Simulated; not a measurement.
# NbC/WS₂/ZrB₂, plane by plane

A film of WS₂ between NbC and ZrB₂, with empty space beyond the electrodes. The picture shows the structure after relaxing the atoms with PBE with D3(BJ) dispersion.

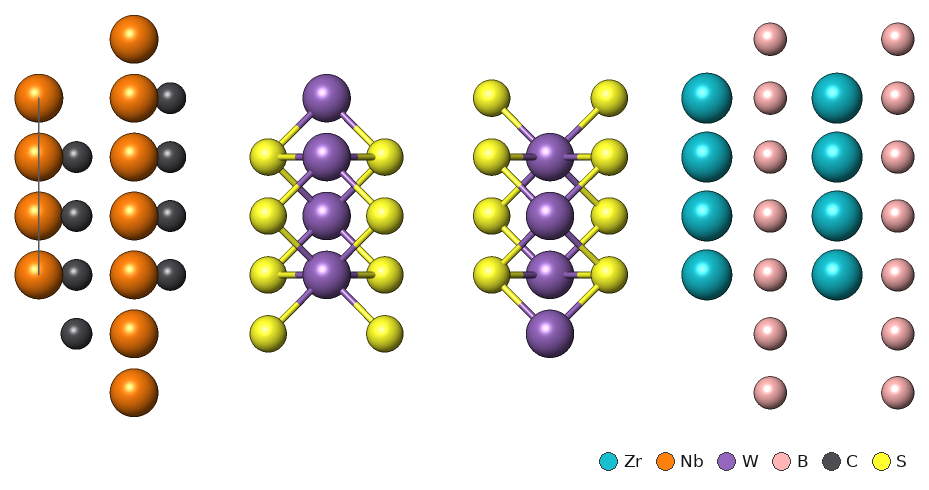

Left to right the picture shows four planes of NbC, six planes that each hold W or S, and four planes of ZrB₂. From its first to its last plane the WS₂ film measures 9.18 Å. On both sides the electrode's nearest plane stands 2.63 Å away. To share one net in the plane, the materials are stretched (+) or compressed (−) along the interface: NbC by −0.4 % and ZrB₂ by −0.3 %.

| plane | atoms | distance to the next (Å) |
| --- | --- | --- |
| 1 | 1 Nb | 1.01 |
| 2 | 1 C | 1.55 |
| 3 | 1 Nb | 0.97 |
| 4 | 1 C | 2.63 |
| 5 | 1 S | 1.57 |
| 6 | 1 W | 1.56 |
| 7 | 1 S | 2.87 |
| 8 | 1 S | 1.57 |
| 9 | 1 W | 1.60 |
| 10 | 1 S | 2.62 |
| 11 | 1 Zr | 1.71 |
| 12 | 2 B | 1.80 |
| 13 | 1 Zr | 1.63 |
| 14 | 2 B |  |

Run time: 47 s on 4 threads of Arm Neoverse V2, shared host (relaxation of atoms, PBE+D3(BJ), ZrNbB2WCS2, 16 atoms, k-mesh 8×8×1, cutoff 420 eV).
